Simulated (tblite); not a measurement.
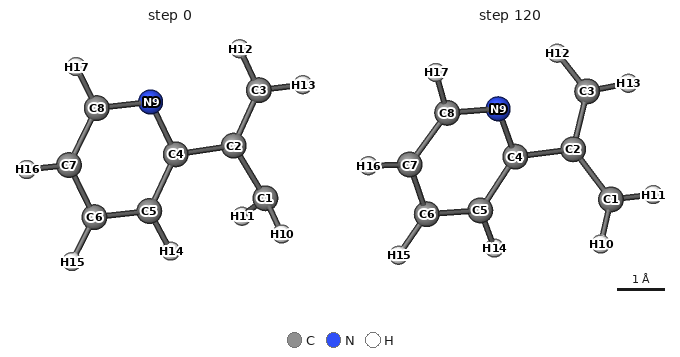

The structure of C8H8N (multiplicity 2) before (left) and after (right) a relaxation, at one scale.

The picture is a ball-and-stick view, seen at a tilt.

These are results of GFN2-xTB geometry optimisation, gas phase in tblite 0.8.0, not measurements. 

### What changed between the two?

Over 120 geometry steps the energy falls by 24.3 kcal/mol. H11 moves most after the best rigid fit: 1.78 Å. Largest moves by element: H 1.78 Å, C 0.46 Å, N 0.32 Å. Some distances before and after: C1–C2 1.466 → 1.379 Å, C2–C3 1.328 → 1.379 Å, C8–N9 1.365 → 1.318 Å, C4–N9 1.371 → 1.330 Å. Bond angles that change, for instance: C2–C1–H11 113.3° → 120.4°, C2–C1–H10 116.1° → 122.2°, C2–C3–H12 124.8° → 120.5°. Among other motions, torsion angles change about C2–C4 by about 35°. Cost: 0.67 s on 1 thread of Arm Neoverse V2, on a shared host.
